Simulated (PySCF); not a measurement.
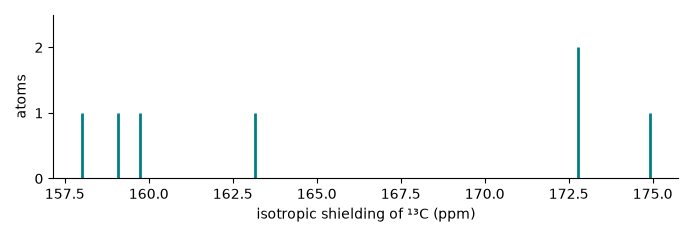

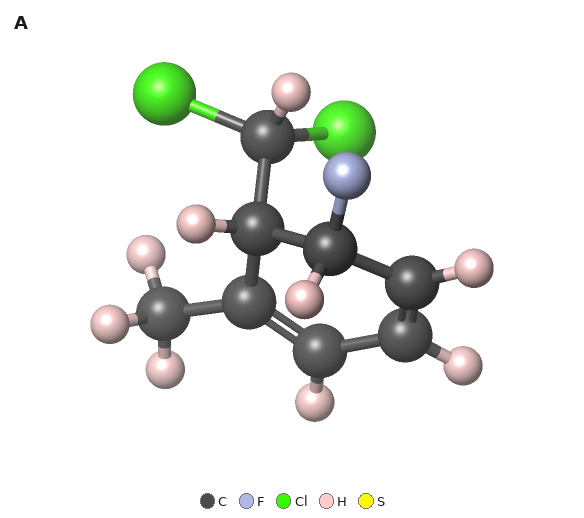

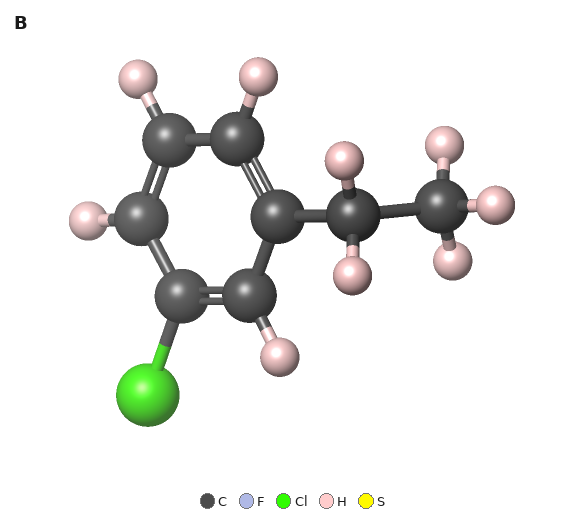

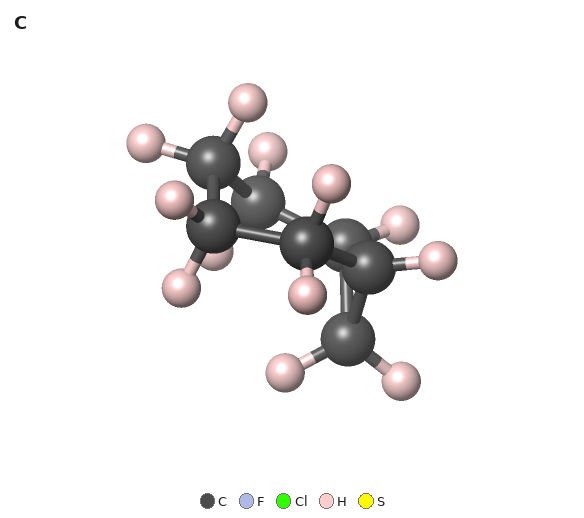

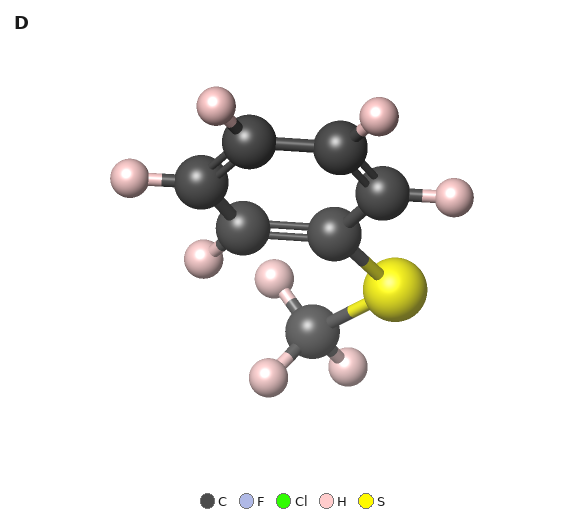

The sticks are computed shieldings of one of the molecules, for one fixed geometry (PBE0-D3(BJ)/def2-SVP) with near-equal lines merged to their mean. Low shielding means a high chemical shift. Method: GIAO PBE0/pcSseg-1 NMR shielding, non-relativistic, IEF-PCM water (PySCF 2.14.0).

### Which molecule gives this pattern?

C, `C1CC[C@H]2C[C@H]2C1`. Its 7 C atoms give lines at 158.0, 159.1, 159.7, 163.2, 172.8 (2 atoms), 174.9 ppm.

Time and hardware: 4 timed runs behind this (PBE0/pcSseg-1 NMR shielding; inputs of 16 to 20 atoms) took 22 to 57 s of wall time each, on one thread (processor not recorded).
